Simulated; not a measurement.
# Simulated STM of Pb(332), part 2 of 3

Wanted: filled- and empty-state images of Pb(332).

Plane-wave DFT, PBE, built-in PAW (the session's first sound run).

So far. Step 2 (Relaxation): The work function of the upper face is 3.82 eV.

## (3) Images and spectra

This step: plane-wave DFT, PBE, built-in PAW; Tersoff-Hamann images.

In the Tersoff-Hamann model the current follows the density of the states between the Fermi level and the bias, at the tip's place. That density is a faint tail, so the mesh is dense, empty bands are added and converged tightly, and narrow windows give the spectrum.

The input, input.yaml:

```yaml
crystal:
  lattice:
    - [3.50017857, 0.0, 0.0]
    - [0.0, 16.41729271, 0.0]
    - [0.0, 0.0, 25.9704201407]
  atoms:
    - { symbol: Pb, position: [0.5, 0.54545455, 0.3272954367] }
    - { symbol: Pb, position: [0.0, 0.72727273, 0.3476136206] }
    - { symbol: Pb, position: [0.5, 0.90909091, 0.3679318045] }
    - { symbol: Pb, position: [0.0, 0.09090909, 0.3882499884] }
    - { symbol: Pb, position: [0.5, 0.27272727, 0.4085681723] }
    - { symbol: Pb, position: [0.0, 0.45454545, 0.4288863563] }
    - { symbol: Pb, position: [0.5, 0.6350459181, 0.4458421773] }
    - { symbol: Pb, position: [0.0, 0.8190823754, 0.4681871415] }
    - { symbol: Pb, position: [0.5, 0.0040885845, 0.4892604221] }
    - { symbol: Pb, position: [0.0, 0.1913437732, 0.5116841765] }
    - { symbol: Pb, position: [0.5, 0.3750821573, 0.5369450031] }
    - { symbol: Pb, position: [0.0, 0.5584238343, 0.5572505913] }
    - { symbol: Pb, position: [0.5, 0.7398668285, 0.5787947682] }
    - { symbol: Pb, position: [0.0, 0.9252800664, 0.5926204427] }
    - { symbol: Pb, position: [0.5, 0.1020972562, 0.6130772126] }
    - { symbol: Pb, position: [0.0, 0.2850052218, 0.6346207171] }
    - { symbol: Pb, position: [0.5, 0.4678617985, 0.6592013839] }
    - { symbol: Pb, position: [0.0, 0.6439294276, 0.674374188] }
kpoints:
  mp_grid: { grid: [18, 4, 1] }
hamiltonian:
  xc: pbe
scf:
  occupations: { method: fermi_dirac, width: 0.05 }
  convergence: { dr2_threshold: 1.0e-09 }
  n_extra_bands: 34
efield:
  axis: 3
  dipole_correction: true
  ramp_position: 0.97
  ramp_width: 0.06
output:
  band_densities:
    - { e_range: [-0.05, 0] }
    - { e_range: [-0.4, 0] }
    - { e_range: [-1.2, 0] }
    - { e_range: [0, 0.05] }
    - { e_range: [0, 0.4] }
    - { e_range: [0, 1.2] }
    - { e_range: [-2.0, -1.8] }
    - { e_range: [-1.8, -1.6] }
    - { e_range: [-1.6, -1.4] }
    - { e_range: [-1.4, -1.2] }
    - { e_range: [-1.2, -1.0] }
    - { e_range: [-1.0, -0.8] }
    - { e_range: [-0.8, -0.6] }
    - { e_range: [-0.6, -0.4] }
    - { e_range: [-0.4, -0.2] }
    - { e_range: [-0.2, 0.0] }
    - { e_range: [0.0, 0.2] }
    - { e_range: [0.2, 0.4] }
    - { e_range: [0.4, 0.6] }
    - { e_range: [0.6, 0.8] }
    - { e_range: [0.8, 1.0] }
    - { e_range: [1.0, 1.2] }
    - { e_range: [1.2, 1.4] }
    - { e_range: [1.4, 1.6] }
    - { e_range: [1.6, 1.8] }
    - { e_range: [1.8, 2.0] }
  band_residual_tolerance: 0.0001
  dos: { projected: true, e_range: [-5, 4] }
  write_potential: true
  write_density: true
  volumetric_format: npy
```

Started as:

```bash
$ dft run input.yaml --threads 8 --pin off --max-ram 12288MiB --backend cpu --events-out ev --progress --plain --runs-dir out
```

Numbers of over 12 decimals in the logs are rounded to 6 here.

What it wrote:

```text
[...]
Crystal: 18 atoms, lattice volume = 1492.350 Å³
Basis set: ecut = 420 eV, 29147 PW (Γ)
Bands: 160, of which v1, the nominal top of the filled ones, is band 126 counted from 1 (125 counted from 0)
Symmetry: 2 space group operations
[...]
k-points: 30 of 72 (time reversal used)
[...]
SCF iter   1: F=—  HF=-214313.219854 eV  |F-HF|=—  |Δ(HF+E_count)|=         —  Δρ=1.20e-3  dr2=1.26e-1  ethr=1.77e-3  p=-0.004 e·Å  D=-4.25e-4 V/Å  ΔV_dip=0.01 eV  dr2_dipole=9.76e-5  V_vac-E_F(+/−)=3.70/3.69 eV  ⟨swp⟩=6.5  Hψ=18875  notcnv=0  defer=331
[...]
SCF iter   9: F=-214313.215164 eV  HF=-214313.215164 eV  |F-HF|=2.91e-10  |Δ(HF+E_count)|=   4.74e-9  Δρ=1.61e-7  dr2=9.65e-10  ethr=1.00e-12  p=-0.003 e·Å  D=-4.18e-4 V/Å  ΔV_dip=0.01 eV  dr2_dipole=4.86e-14  V_vac-E_F(+/−)=3.82/3.81 eV  ⟨swp⟩=18.4  Hψ=29950  notcnv=0
SCF 1 converged in 9 iterations: F = -214313.215164 eV  dr2 = 9.65e-10
[...]
NSCF: frozen V_eff on 1 k-points
efield: sawtooth ramp at fractional position 0.9700 (kept from the solve that this one continues, or follows in the run), width 0.0600; the density the first Hamiltonian is built on has a dipole p = -0.003 e·Å; the dipole correction subtracts the counter field D = -4.18e-4 V/Å, which shifts the + side's vacuum level by +0.01 eV against the − side's; the planar-averaged density in the ramp window peaks in size at 2.9e-7 e/Å³
WARN: The input density's exchange-correlation potential varies sharply where the density is thin. Do not read a vacuum level from v_tot or v_xc, or from such a field of the output density. On a cell that repeats whose density bears no net charge and no dipole along the vacuum's axis use v_es (v_loc + v_h of the components); under efield.dipole_correction with no amplitude use v_es + v_field, which holds any external [...]
SCF converged after 9 iterations
the last check of whether an eigenvalue changes by more than its tolerance under the output density was not made (no_room)
Free energy (F): -214313.215164 eV
[...]
Internal energy: -214313.134688 eV  (E = F + TS)
E sigma→0 (E₀):  -214313.174926 eV
Entropy (-TS):   -0.080476 eV (-4.471 meV/atom)
Fermi energy:    1.589143 eV
Dipole field:    D = -0.000419 V/Å  (p = -0.003452 e·Å, saw-weighted, corrected)
Work function:   Φ+ = 3.8207 eV   Φ− = 3.8098 eV
[...]
--- Band table (eV; the first three rows and the last of 30) ---
  k-point 0: bands = [... 122 lower, 1.7247, 1.9753, 2.2340, 2.3510, 2.4437, 2.6523, 2.9372, 3.0612, ... 30 higher]
  k-point 1: bands = [... 122 lower, 1.5633, 1.9150, 2.4496, 2.6511, 2.7352, 2.8468, 3.1116, 3.1819, ... 30 higher]
  k-point 2: bands = [... 122 lower, 1.2911, 1.9113, 2.6753, 2.7884, 2.8429, 2.9583, 3.3497, 3.6802, ... 30 higher]
  k-point 29: bands = [... 122 lower, -0.0048, 0.0070, 0.0299, 0.0379, 1.0919, 1.1302, 2.2016, 2.2383, ... 30 higher]
--- Band densities, each state counted as filled ---
  window                                       electrons  max residual (eV)  cut levels
  e_range: [-0.05, 0]                           0.416667             2.8e-6           0
  e_range: [-0.4, 0]                            4.777778             2.8e-6           0
  e_range: [-1.2, 0]                           12.277778             2.8e-6           0
  e_range: [0, 0.05]                            0.444444             6.1e-6           0
  e_range: [0, 0.4]                             4.333333             4.9e-5           0
  e_range: [0, 1.2]                            12.888889             4.9e-5           0
  e_range: [-2, -1.8]                           2.805556             2.3e-6           0
  e_range: [-1.8, -1.6]                         3.166667             1.6e-6           0
  e_range: [-1.6, -1.4]                         2.277778             1.9e-6           0
  e_range: [-1.4, -1.2]                         1.916667             1.7e-6           0
  e_range: [-1.2, -1]                           2.250000             1.6e-6           0
  e_range: [-1, -0.8]                           1.111111             2.1e-6           0
  e_range: [-0.8, -0.6]                         2.055556             1.8e-6           0
  e_range: [-0.6, -0.4]                         2.083333             2.0e-6           0
  e_range: [-0.4, -0.2]                         3.194444             2.3e-6           0
  e_range: [-0.2, 0]                            1.583333             2.8e-6           0
  e_range: [0, 0.2]                             2.111111             4.9e-5           0
  e_range: [0.2, 0.4]                           2.222222             4.9e-5           0
  e_range: [0.4, 0.6]                           1.555556             4.8e-5           0
  e_range: [0.6, 0.8]                           1.722222             3.5e-5           0
  e_range: [0.8, 1]                             2.138889             3.5e-5           0
  e_range: [1, 1.2]                             3.138889             3.4e-5           0
  e_range: [1.2, 1.4]                           2.861111             3.4e-5           0
  e_range: [1.4, 1.6]                           3.055556             3.0e-5           0
  e_range: [1.6, 1.8]                           2.638889             3.4e-5           0
  e_range: [1.8, 2]                             2.972222             3.4e-5           0
```

Wall time 5.1 min (8 threads of Arm Neoverse N1, shared host); peak memory 9.9 GiB; 40 min of CPU time.

The column dr2 measures how far the density is from self-consistency, as an energy; F and HF (Harris–Foulkes) agree once it is small.

Numbers from this step:

| Property | Result |
| --- | --- |
| energy at zero smearing | -214313.1749 eV |
| work function, upper face | 3.821 eV |
| dipole along the normal | -0.003452 e·Å |
| decay constant at -0.05 V | 1.113 Å⁻¹ |
| decay constant at -0.4 V | 1.110 Å⁻¹ |
| decay constant at -1.2 V | 1.129 Å⁻¹ |
| decay constant at +0.05 V | 1.165 Å⁻¹ |
| decay constant at +0.4 V | 1.056 Å⁻¹ |
| decay constant at +1.2 V | 0.9554 Å⁻¹ |

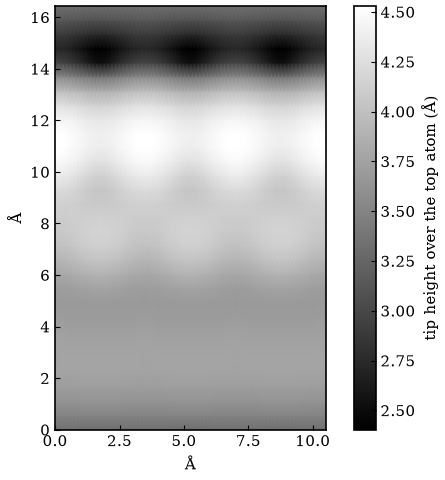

Tip height over the top atom over a1 and a2. Constant current at the density 4.297e-07 e/Å^3, sample bias +0.05 V. The cell is repeated, with its origin at the lower left corner.

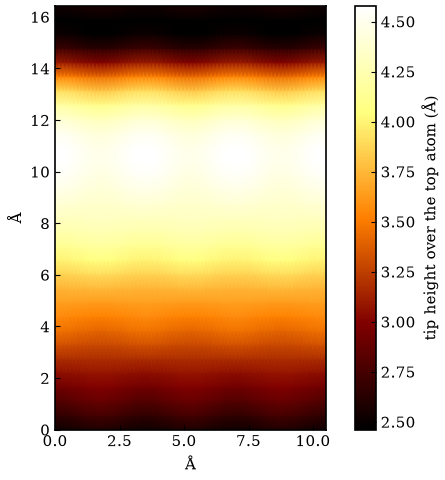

Tip height over the top atom over a1 and a2. Constant current at the density 4.521e-05 e/Å^3, sample bias +1.2 V. The cell is repeated, with its origin at the lower left corner.

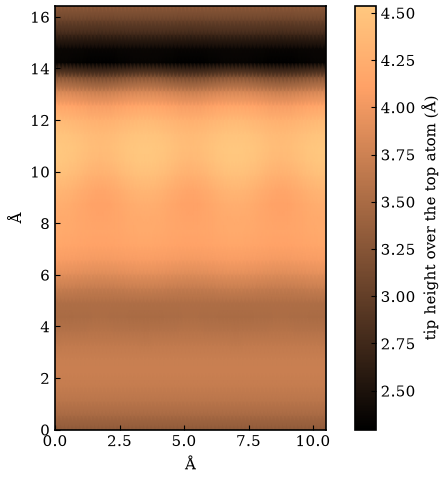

Tip height over the top atom over a1 and a2. Constant current at the density 7.679e-07 e/Å^3, sample bias -0.05 V. The cell is repeated, with its origin at the lower left corner.

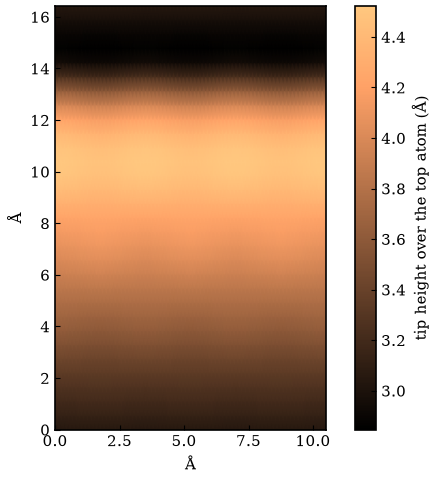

Tip height over the top atom over a1 and a2. Constant current at the density 1.991e-05 e/Å^3, sample bias -1.2 V. The cell is repeated, with its origin at the lower left corner.

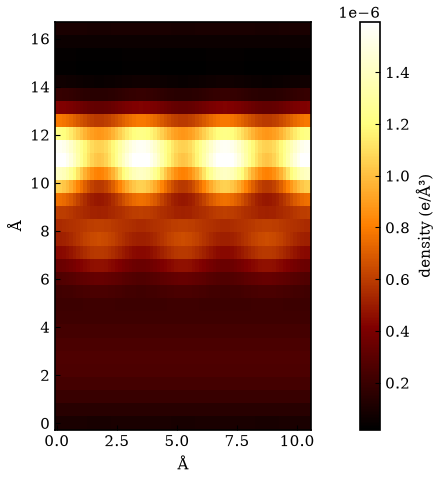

Density over a1 and a2. Constant height 4 Å over the top atom, sample bias +0.05 V. The cell is repeated, with its origin at the lower left corner.

Local density of states 4 A over the top atom against energy, zero at the Fermi level; values in e/(Å³ eV):

```tsv
energy (eV)	mean over the cell	over Pb (atom 18)
-1.90	3.0e-6	1.2e-5
-1.70	3.6e-6	1.3e-5
-1.50	2.8e-6	1.2e-5
-1.30	1.6e-5	5.4e-5
-1.10	2.0e-5	7.3e-5
-0.90	1.5e-5	5.4e-5
-0.70	1.6e-5	6.8e-5
-0.50	1.5e-5	5.9e-5
-0.30	2.2e-5	6.6e-5
-0.10	1.1e-5	3.6e-5
-0.03	1.5e-5	5.5e-5
0.03	8.6e-6	2.8e-5
0.10	1.5e-5	5.0e-5
0.30	2.9e-5	8.4e-5
0.50	1.4e-5	3.7e-5
0.70	1.9e-5	5.7e-5
0.90	4.7e-5	1.6e-4
1.10	1.0e-4	3.6e-4
1.30	2.1e-4	6.7e-4
1.50	1.7e-4	5.0e-4
1.70	1.1e-4	3.2e-4
1.90	1.2e-4	4.2e-4
```

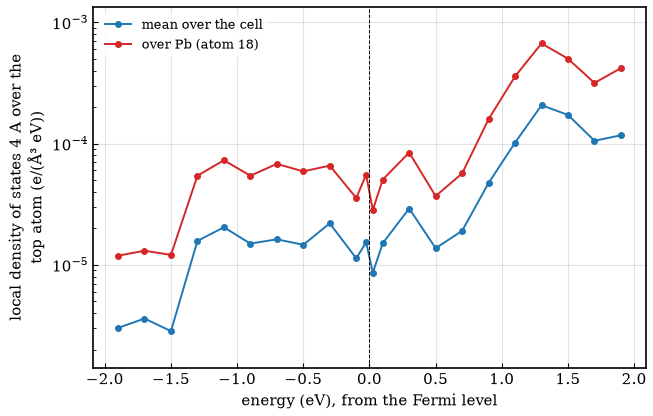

Local density of states 4 A over the top atom, plotted against energy.

States from 0 to 0.05 eV. Planar mean of the window's density against height over the top atom:

```tsv
height over the top atom (Å)	planar mean of the window's density (e/Å³)
1.50	1.2e-4
1.75	7.2e-5
2.00	4.2e-5
2.25	2.4e-5
2.50	1.4e-5
2.75	7.8e-6
3.00	4.4e-6
3.25	2.5e-6
3.50	1.4e-6
3.75	7.7e-7
4.00	4.3e-7
4.25	2.4e-7
4.50	1.3e-7
4.75	7.4e-8
5.00	4.2e-8
5.25	2.3e-8
5.50	1.3e-8
5.75	7.3e-9
6.00	4.1e-9
6.25	2.3e-9
6.50	1.3e-9
6.75	7.4e-10
```

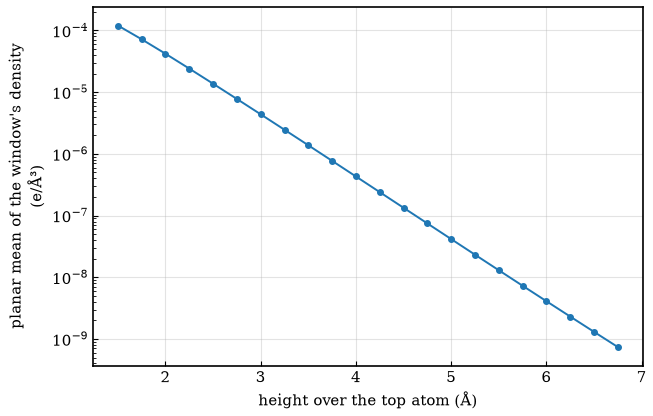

Planar mean of the window's density against height over the top atom.

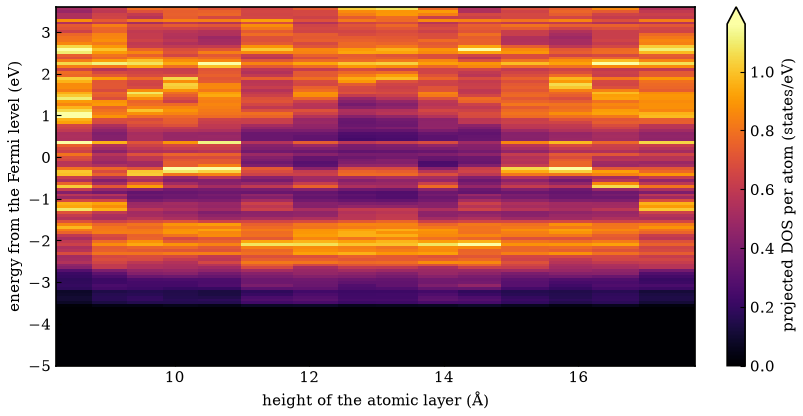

Projected DOS per atom over height of the atomic layer and energy from the Fermi level. Layers: Pb Pb Pb Pb Pb Pb2 Pb Pb Pb Pb Pb Pb2 Pb Pb Pb2 from below.

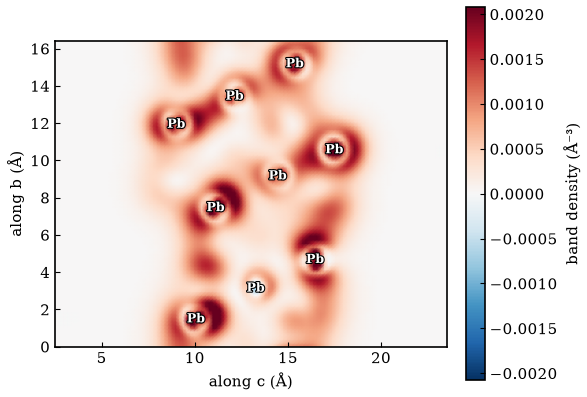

Band density in the cb plane at fractional x = 0.000, with atoms of Pb within 0.2 Å of it. The far vacuum is left out of the map.

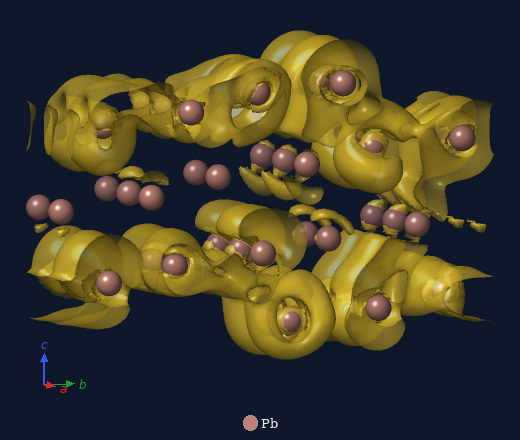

Surface of band density = 8.2e-4 Å⁻³, which holds about 50 % of the integral of its size. 2×1×1 cells are drawn.

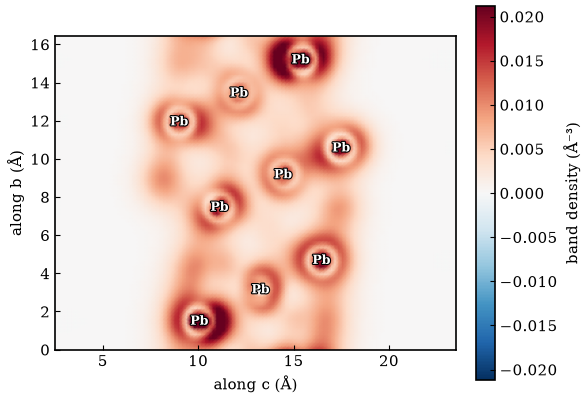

Band density in the cb plane at fractional x = 0.000, with atoms of Pb within 0.2 Å of it. The far vacuum is left out of the map.

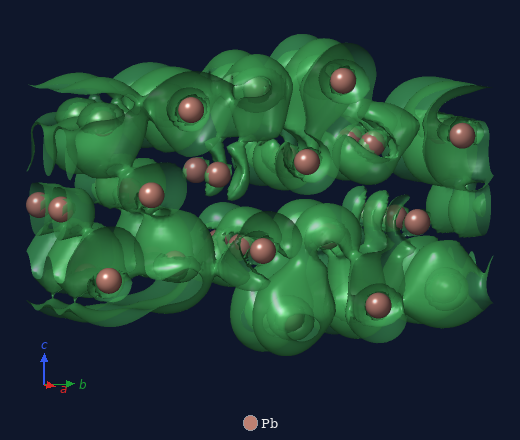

Surface of band density = 0.0082 Å⁻³, which holds about 50 % of the integral of its size. 2×1×1 cells are drawn.

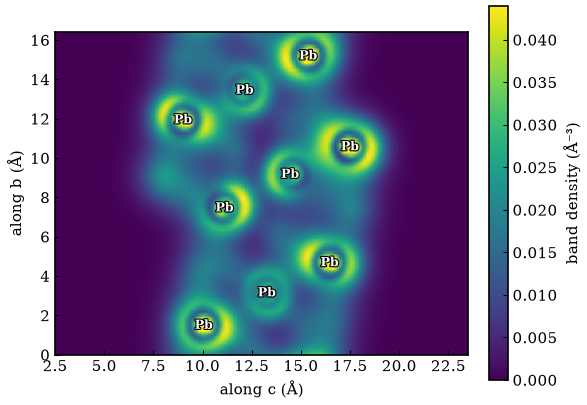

Band density in the cb plane at fractional x = 0.000, with atoms of Pb within 0.2 Å of it. The far vacuum is left out of the map.

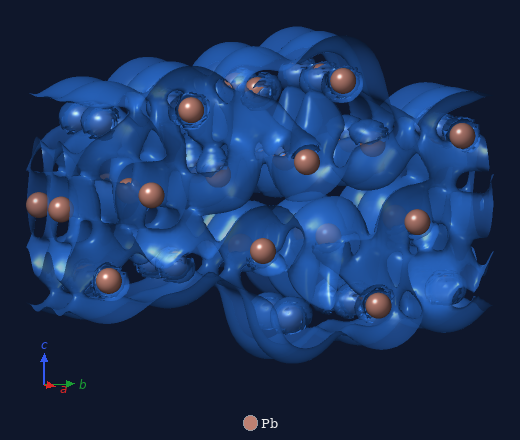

Surface of band density = 0.017 Å⁻³, which holds about 70 % of the integral of its size. 2×1×1 cells are drawn.

By hand: a state at energy E under a flat barrier decays with κ = 0.512 √(barrier in eV) Å⁻¹. For the window at +0.05 V the mean barrier is 3.82 − (+0.03) = 3.80 eV, so κ = 1.00 Å⁻¹ for states at the zone centre; the fit gives 1.17 Å⁻¹. It is larger, as for states with momentum along the surface, which decay faster.

Over the biases and setpoints the corrugation runs from 1.2 to 2.3 Å.

[end of part 2 of 3]

[Logs are printed without paths, hosts, clocks, repeated set-up lines and the standing remarks that a program may print on its own settings, such as how far it seeks lower states.]

[Hosts, paths, dates, database ids (printed as entryN), source tags and the programs' standing remarks are cut or masked in the printed files.]
